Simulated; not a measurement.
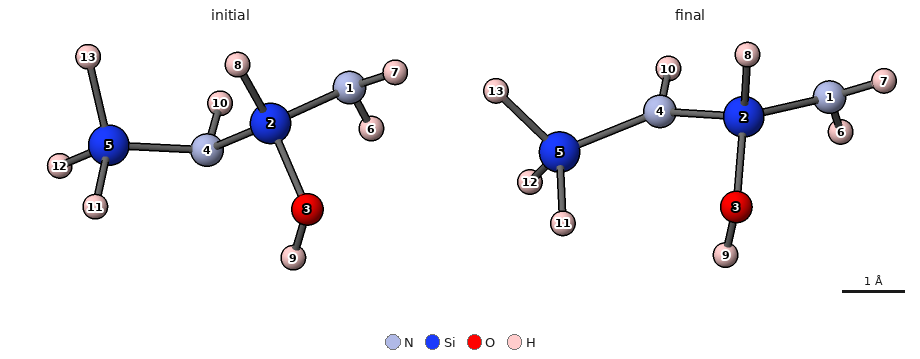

The structure of Si2N2H8O (coarse preliminary run) before (left) and after (right) a relaxation, at one scale.

Style: ball-and-stick. Shown at a tilt.

The start comes from a force field.

All numbers below come from RKS PBE-D4/def2-SVP.

Input file:
```yaml
crystal:
  periodic: [false, false, false]
  atoms:
    - {symbol: N, position_ang: [-1.341200, 0.042800, 1.605800]}
    - {symbol: Si, position_ang: [-0.811500, -0.320700, 0.076300]}
    - {symbol: O, position_ang: [-0.703900, -1.942900, 0.121100]}
    - {symbol: N, position_ang: [0.806300, 0.295700, 0.249700]}
    - {symbol: Si, position_ang: [1.342600, 0.742300, -1.274200]}
    - {symbol: H, position_ang: [-0.815000, -0.384200, 2.273200]}
    - {symbol: H, position_ang: [-2.287600, -0.321700, 1.691900]}
    - {symbol: H, position_ang: [-1.628600, 0.245900, -0.987900]}
    - {symbol: H, position_ang: [0.230000, -2.232900, 0.379500]}
    - {symbol: H, position_ang: [0.647900, 1.119500, 0.849900]}
    - {symbol: H, position_ang: [1.424600, -0.430100, -2.125600]}
    - {symbol: H, position_ang: [2.712300, 1.304600, -1.001200]}
    - {symbol: H, position_ang: [0.444600, 1.846900, -1.843600]}
basis:
  gaussian: {orbitals: def2-SVP}
hamiltonian: {xc: pbe, dispersion: d4}
relax: {f_tol: 0.03, max_steps: 200}
```

Launched with:
```bash
dft run in.yaml --threads 4 --pin off --events-out ev --progress --plain --max-ram 10444MiB
```

Describe what moved and what it gained.

Answer. H13 moves most after the best rigid fit: 1.01 Å. By element the largest moves are H 1.01 Å, N 0.69 Å, O 0.57 Å, Si 0.24 Å. Some distances before and after: Si2–Si5 2.756 → 3.181 Å, N4–Si5 1.676 → 1.753 Å, N1–Si2 1.659 → 1.735 Å, N1–H6 0.951 → 1.023 Å. Among the angles between lasting bonds that change: Si2–N4–Si5 107.5° → 130.3°, N1–Si2–O3 102.4° → 120.0°, O3–Si2–H8 116.4° → 102.4°. Among other motions, groups turn about Si2–O3 by about 30°. The energy falls by 142.8 kJ/mol in 11 geometry steps. The largest force component goes from 4.1 to 0.025 eV/Å. The run took 16 s on 4 threads of AMD EPYC 7B13, with other jobs on the host.
